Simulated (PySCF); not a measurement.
# C7H5ClN (doublet): what the fields show

```yaml
atoms:
  - { symbol: N, position_ang: [2.8855, -0.2489, 1.5917] }
  - { symbol: C, position_ang: [2.2588, -0.3338, 0.6406] }
  - { symbol: C, position_ang: [1.4352, -0.4288, -0.5429] }
  - { symbol: C, position_ang: [0.0122, -0.1477, -0.1896] }
  - { symbol: C, position_ang: [-1.0289, -0.9907, -0.1242] }
  - { symbol: C, position_ang: [-2.2425, -0.2569, 0.2613] }
  - { symbol: C, position_ang: [-1.9031, 1.0150, 0.3903] }
  - { symbol: C, position_ang: [-0.4563, 1.2469, 0.1810] }
  - { symbol: Cl, position_ang: [-0.1034, 2.4084, -1.1287] }
  - { symbol: H, position_ang: [1.7968, 0.3047, -1.2717] }
  - { symbol: H, position_ang: [1.5319, -1.4331, -0.9637] }
  - { symbol: H, position_ang: [-1.0211, -2.0473, -0.3264] }
  - { symbol: H, position_ang: [-3.2056, -0.7123, 0.3815] }
  - { symbol: H, position_ang: [0.0397, 1.6242, 1.0786] }
```

Geometry: GFN2-xTB.

These are results of UKS B3LYP, pcH-1 on C Cl H N, non-relativistic, mean-field spin-orbit, GIAO in PySCF 2.14.0, density-fitted response routines, not measurements.

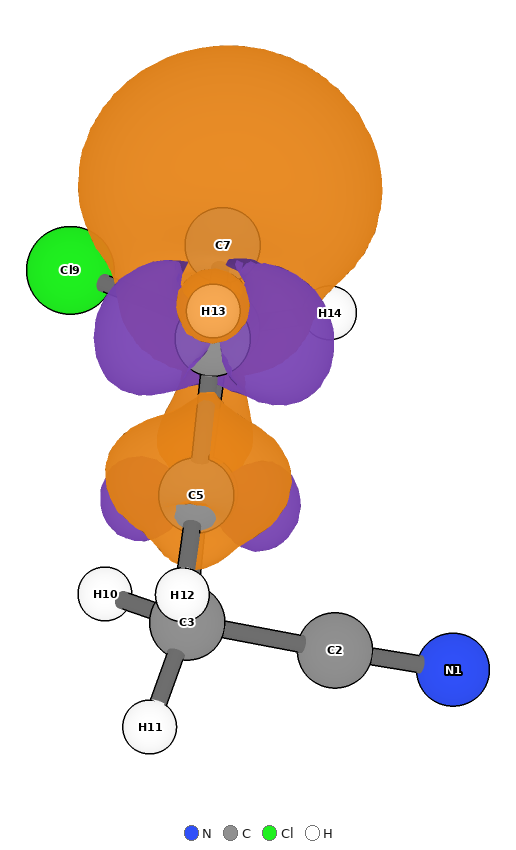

Figure 1. Isosurfaces of the spin density at +0.015 (orange) and −0.015 e/Å³ (purple), seen at an oblique angle.

**Which atoms carry the spin?**

The unpaired spin (1 electron) lies mostly on C7 (about 0.8) and C8 (about 0.1), in electrons by Hirshfeld's partition.

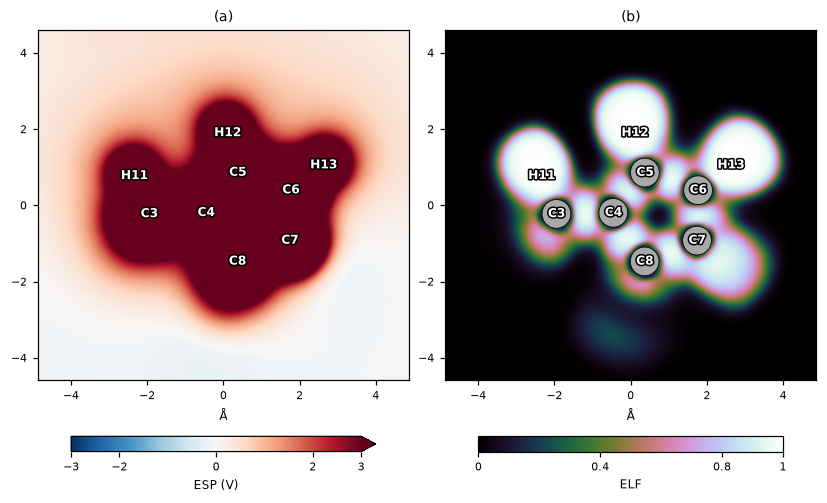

Figure 2. (a) molecular electrostatic potential; (b) ELF on the plane of atoms C3, C4 and C8. Grey discs cover the atomic cores in the ELF map.

**Describe what can be read from this map.**

Atoms in the plane: C and H. C–C (1.32 Å): the ELF peaks at about 0.90 between the atoms; a multiple bond. C–H (1.07 Å): the ELF climbs to about 1 towards the hydrogen, as it does in any bond to H: an ordinary covalent bond to hydrogen. C–C (1.47 Å): the ELF peaks at about 0.95 between the atoms; a covalent bond. C–C (1.49 Å): the ELF peaks at about 0.95 between the atoms; a covalent bond. The ELF also peaks beside C7, away from the bonds: non-bonding electrons, paired or unpaired. The potential has no marked negative region in this plane.

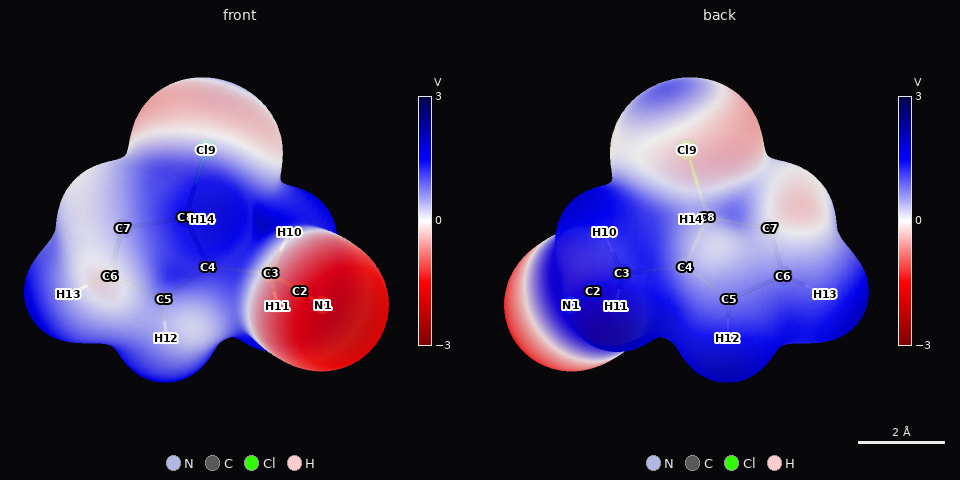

Figure 3. The electrostatic potential painted on the density surface at 0.004 e/bohr³, seen from the front and from behind; red is negative and blue positive.

**Which sites attract a positive test charge, and which a negative one?**

A positive charge is drawn to the negative regions and a negative charge to the positive ones. The most negative region (about −2.0 V, or −46 kcal/mol for a unit charge) lies over N1, the most positive (about +2.1 V, or +48 kcal/mol for a unit charge) over H11 and H12. Cl9 shows a σ-hole: about +0.9 V, or +21 kcal/mol for a unit charge at the tip opposite its bond, against about −0.1 V on its flanks. N1 is a likely acceptor of a hydrogen bond.

Time and hardware: the PySCF run behind this (14 atoms in its input) needed 1.7 min (wall time) on one thread of Arm Neoverse V2, with a peak memory of 0.98 GiB. The host was shared with other jobs, which can slow a run.
